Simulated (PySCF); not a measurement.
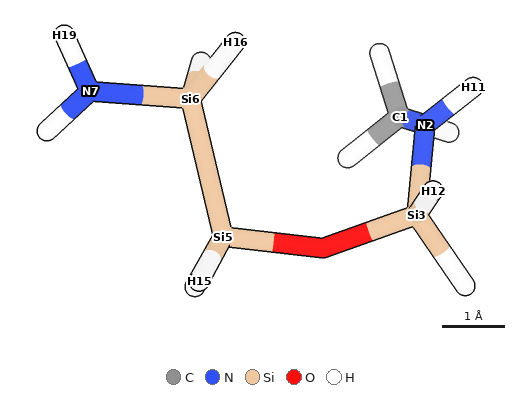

**Figure 1.** The structure (stick view, seen at a tilt; atoms are numbered from 1 in the order of the input).

# CH₁₂N₂OSi₃: NMR shielding calculation

System: CH₁₂N₂OSi₃, SMILES CN[SiH2]O[SiH2][SiH2]N.
Method: GIAO WP04/pcSseg-1 NMR shielding, non-relativistic, IEF-PCM benzene (PySCF 2.14.0).

The geometry comes from this level: GFN2-xTB. Figures and captions count atoms from 1; the log counts them from 0 in places.

### The program's output
```
coarse grid: 16608 points
cycle   1  E = -1113.1241040559  dE =  6.029e-01  |g| = 1.393e+00  |ddm| = 3.959e+00
cycle   2  E = -1112.2484787260  dE =  8.756e-01  |g| = 2.428e+00  |ddm| = 3.383e+00
cycle   3  E = -1113.4642485644  dE = -1.216e+00  |g| = 2.572e-01  |ddm| = 2.736e+00
cycle   4  E = -1113.4713416043  dE = -7.093e-03  |g| = 1.748e-01  |ddm| = 3.042e-01
cycle   5  E = -1113.4773603547  dE = -6.019e-03  |g| = 2.533e-02  |ddm| = 1.431e-01
cycle   6  E = -1113.4774729571  dE = -1.126e-04  |g| = 9.153e-03  |ddm| = 2.450e-02
cycle   7  E = -1113.4774911258  dE = -1.817e-05  |g| = 1.568e-03  |ddm| = 6.452e-03
cycle   8  E = -1113.4774915403  dE = -4.144e-07  |g| = 6.488e-04  |ddm| = 1.587e-03
final grid: 144648 points
cycle   9  E = -1113.5354616007  dE = -4.237e-05  |g| = 9.384e-03  |ddm| = 2.828e-02
cycle  10  E = -1113.5354379304  dE =  2.367e-05  |g| = 1.420e-02  |ddm| = 1.755e-02
cycle  11  E = -1113.5354794583  dE = -4.153e-05  |g| = 1.552e-03  |ddm| = 1.116e-02
cycle  12  E = -1113.5354799133  dE = -4.551e-07  |g| = 3.410e-04  |ddm| = 1.342e-03
cycle  13  E = -1113.5354799343  dE = -2.100e-08  |g| = 1.035e-04  |ddm| = 2.810e-04
cycle  14  E = -1113.5354799360  dE = -1.644e-09  |g| = 4.107e-05  |ddm| = 9.281e-05
cycle  15  E = -1113.5354799363  dE = -3.254e-10  |g| = 6.261e-06  |ddm| = 3.334e-05
```

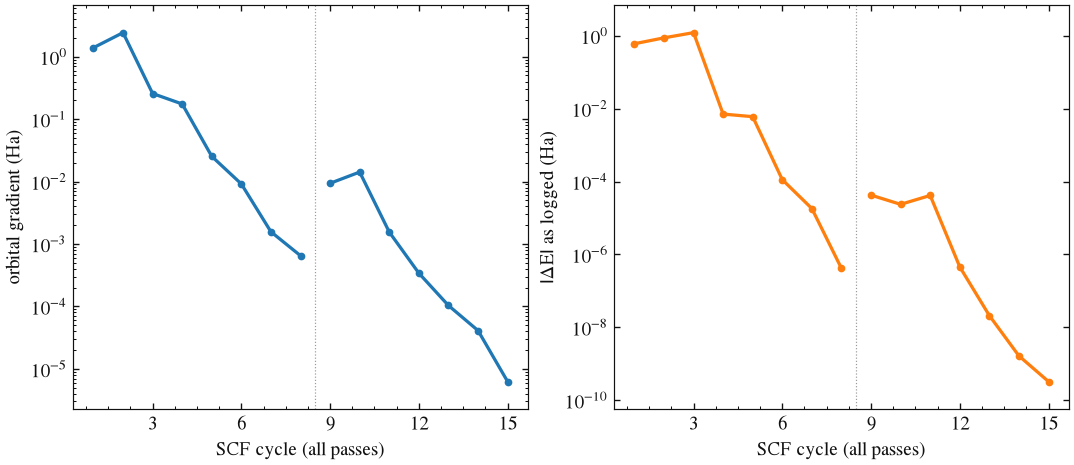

**Figure 2.** Convergence of the self-consistent field: orbital gradient and size of the energy change against the SCF cycle. The dotted line marks the change from a coarse to the final integration grid. The first 8 cycles use a coarse grid, the final grid takes over at cycle 9, and the field converges after 15 cycles in all.

```
converged SCF energy = -1113.5354799363

GIAO shielding tensors (ppm)
atom      isotropic    diamagn.    paramagn.     s11        s22        s33       span
  0 C      143.091     247.088    -103.997    119.320    139.911    170.042     50.722
  1 N      224.156     326.304    -102.148    192.077    220.456    259.936     67.859
  2 Si     390.339     883.632    -493.293    370.912    384.754    415.352     44.440
  3 O      314.231     404.483     -90.252    263.348    317.353    361.991     98.643
  4 Si     373.628     883.349    -509.721    333.237    352.785    434.861    101.623
  5 Si     392.464     884.036    -491.571    352.091    374.832    450.470     98.379
  6 N      256.326     316.457     -60.131    222.400    252.801    293.775     71.375
  7 H       29.360      31.951      -2.591     25.364     27.360     35.355      9.991
  8 H       29.329      27.973       1.356     24.285     27.262     36.439     12.154
  9 H       29.527      35.082      -5.555     25.416     29.977     33.190      7.774
 10 H       31.724      32.038      -0.314     23.737     29.398     42.037     18.300
 11 H       28.010      31.647      -3.637     24.857     25.648     33.527      8.670
 12 H       27.675      29.737      -2.063     23.744     25.850     33.430      9.686
 13 H       27.282      31.341      -4.059     23.815     26.341     31.690      7.874
 14 H       27.256      30.194      -2.938     23.606     26.366     31.796      8.190
 15 H       27.734      33.781      -6.047     24.130     27.761     31.312      7.182
 16 H       27.518      34.044      -6.526     23.365     27.405     31.784      8.419
 17 H       32.290      29.880       2.410     24.741     29.530     42.599     17.858
 18 H       31.890      28.409       3.481     24.154     28.104     43.413     19.259
```

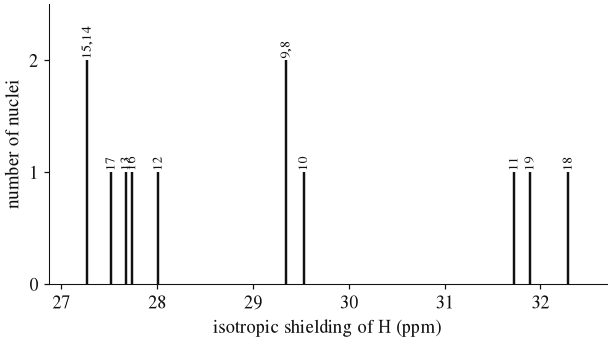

**Figure 3.** Isotropic shieldings of the hydrogen nuclei in this fixed geometry, labelled by atom number; shielding grows to the right, so chemical shift grows to the left. The least shielded is H15 (27.3 ppm), the most shielded H18 (32.3 ppm).

This output came from the following input.

### Input
```
{"job": {"xc": "WP04", "basis": "pcSseg-1", "solvent": "benzene", "kind": "nmr", "pop": false}, "charge": 0, "multiplicity": 1}
C     -2.252311     0.289741     0.994494
N     -1.938598     1.064439    -0.183426
Si    -1.552088     0.370591    -1.707684
O     -0.405151    -0.739996    -1.463777
Si     1.041427    -1.219795    -0.892235
Si     1.722351     0.196264     0.778715
N      3.418303    -0.087100     0.968095
H     -1.945481     0.830900     1.892656
H     -3.321470     0.061216     1.074921
H     -1.703549    -0.648147     0.948632
H     -2.419441     1.950288    -0.182940
H     -1.042771     1.482357    -2.503841
H     -2.599230    -0.411599    -2.369955
H      0.764278    -2.605955    -0.472729
H      1.892669    -1.301515    -2.088169
H      1.661134     1.641602     0.514360
H      0.977631     0.022009     2.052391
H      3.760316    -1.032947     1.012295
H      3.932178     0.482159     1.620734
```

The first line tells a small driver script what to run in PySCF; the rest is the geometry in Å.

Run as:
```bash
OMP_NUM_THREADS=1 python <driver script> task.json out
```

### Summary

- outcome: converged
- total energy: −1113.535480 hartree
- HOMO: −7.85 eV
- LUMO: −2.09 eV
- dipole moment: 1.97 D
- isotropic shielding, C: 143.1 ppm
- isotropic shielding, N: 224.2 to 256.3 ppm
- isotropic shielding, Si: 373.6 to 392.5 ppm
- isotropic shielding, O: 314.2 ppm
- isotropic shielding, H: 27.3 to 32.3 ppm
- hardware: 1 CPU thread, shared host
- wall time: 33 s
- peak memory: 0.98 GiB

Hardware used: one thread of Arm Neoverse V1. The machine was shared with other jobs.
